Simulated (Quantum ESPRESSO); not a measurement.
# Zone-centre vibrations of ZrC

ZrC, cubic, space group F4̄3m (No. 216), a = 5.092 Å. The modes were computed with PBE in Quantum ESPRESSO (a plane-wave cutoff of 1116 eV and 10 × 10 × 10 k-points). Each line is drawn with a width of 12 cm⁻¹, chosen for the plot; the lines are those of transverse modes, and the longitudinal ones of polar modes lie higher.

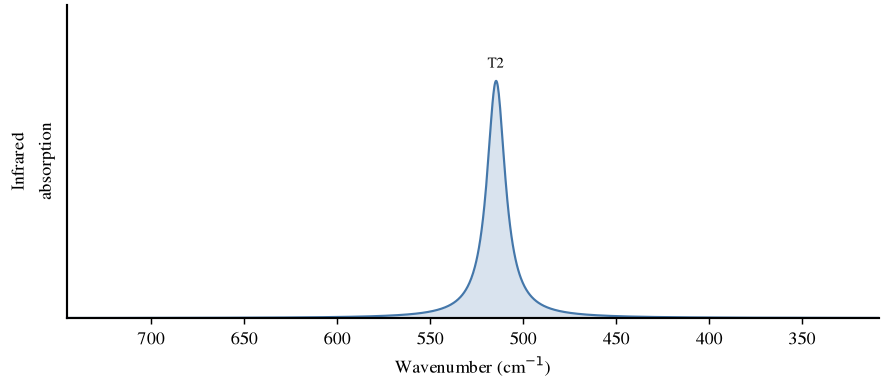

With two atoms in the primitive cell there are 3 optical modes. The two transverse ones lie at 514.3 cm⁻¹; the longitudinal one is lifted by its electric field.

This is a hypothetical crystal: its structure was drawn up for calculations, not measured.

Measured cost of this study's runs, whether or not they are used above (PBE, ZrC, 2 atoms, k-mesh 10×10×10, cutoff 82 Ry), on shared hosts:

| program | run | hardware | wall time |
| --- | --- | --- | --- |
| Quantum ESPRESSO's pw.x | SCF | 4 MPI ranks of Arm Neoverse V2 | 7.6 s |
| Quantum ESPRESSO's ph.x | phonons by linear response | 4 MPI ranks of Arm Neoverse V2 | 1.9 min |
| Quantum ESPRESSO's dynmat.x | zone-centre modes, IR and Raman | 1 thread of Arm Neoverse V2 | 0.47 s |

Each time is that of one step. Some steps read the files of earlier runs, which need not all be listed here.

[This study's Quantum ESPRESSO runs used version 7.5.]
